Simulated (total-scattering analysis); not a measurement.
# Liquid Ni: structure factor

450 atoms of liquid Ni at 2140 K were simulated by classical molecular dynamics, SNAP potential (Zuo et al., J. Phys. Chem. A 124, 731 (2020)). The density is 8.00 g/cm³. All curves are averages over 8.0 ps. How it was made: 450 atoms placed at random at 7.86 g/cm³, melted at 2330 K for 8 ps, cooled at 100 K/ps.

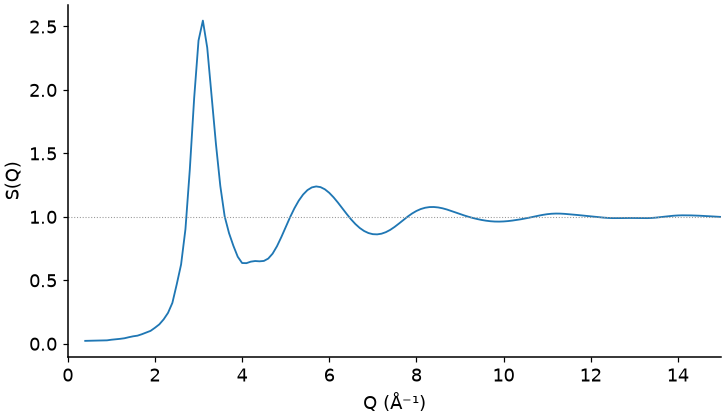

S(Q) has its highest peak at Q = 3.09 Å⁻¹, where it reaches about 2.5. With a single element every pair has the same weight, so X-rays and neutrons give the same S(Q). The nearest neighbours lie 2.40 Å apart, so the product of peak position and distance is 7.4. For close-packed liquid metals it lies between 7.3 and 7.8. Another peak follows at 5.7 Å⁻¹.

The run (LAMMPS, dynamics of 12521 steps in all, Ni, 450 atoms) took 15 min on 1 thread of Intel Xeon Platinum 8488C (Sapphire Rapids), shared host.
